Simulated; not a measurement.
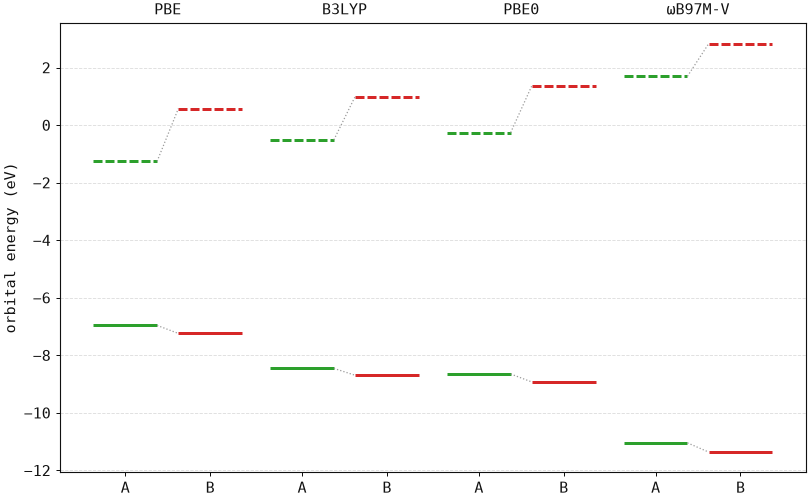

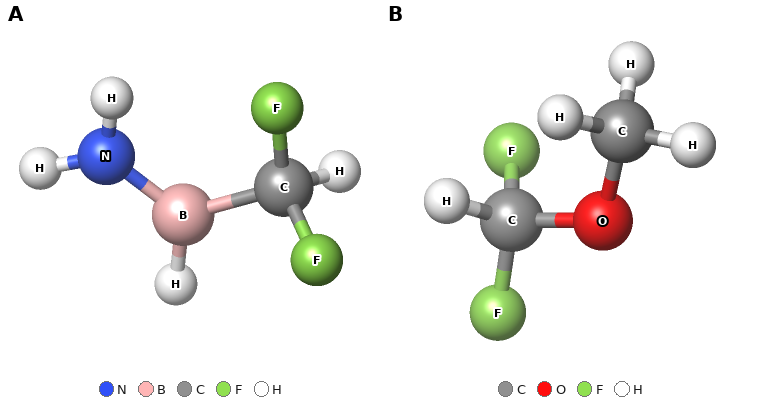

One change: A, CH₄BF₂N (SMILES NBC(F)F), becomes B, C₂H₄F₂O (SMILES COC(F)F). BNH₃ (bound through B) on C is replaced by CH₃O (bound through O). HOMO (solid) and LUMO (dashed) computed in def2-TZVPP at PBE0-D4/def2-TZVP geometries, both minima by their frequencies, gas phase. Empty levels above zero depend strongly on the basis.

Question: What does the change do to HOMO and LUMO?

Answer: PBE: the HOMO falls by 0.28 eV, the LUMO rises by 1.83 eV, and the separation goes from 5.70 to 7.81 eV. B3LYP: the HOMO falls by 0.24 eV, the LUMO rises by 1.50 eV, and the separation goes from 7.94 to 9.68 eV. PBE0: the HOMO falls by 0.28 eV, the LUMO rises by 1.63 eV, and the separation goes from 8.39 to 10.30 eV. ωB97M-V: the HOMO falls by 0.32 eV, the LUMO rises by 1.13 eV, and the separation goes from 12.74 to 14.20 eV.

Question: Do the functionals agree on the effect?

Answer: They agree on the direction for both levels; the HOMO shift lies between −0.32 and −0.24 eV and the LUMO shift between 1.13 and 1.83 eV, while the separations themselves differ by up to 7.0 eV between functionals.

Known limits of this run: one conformer of each flexible molecule.
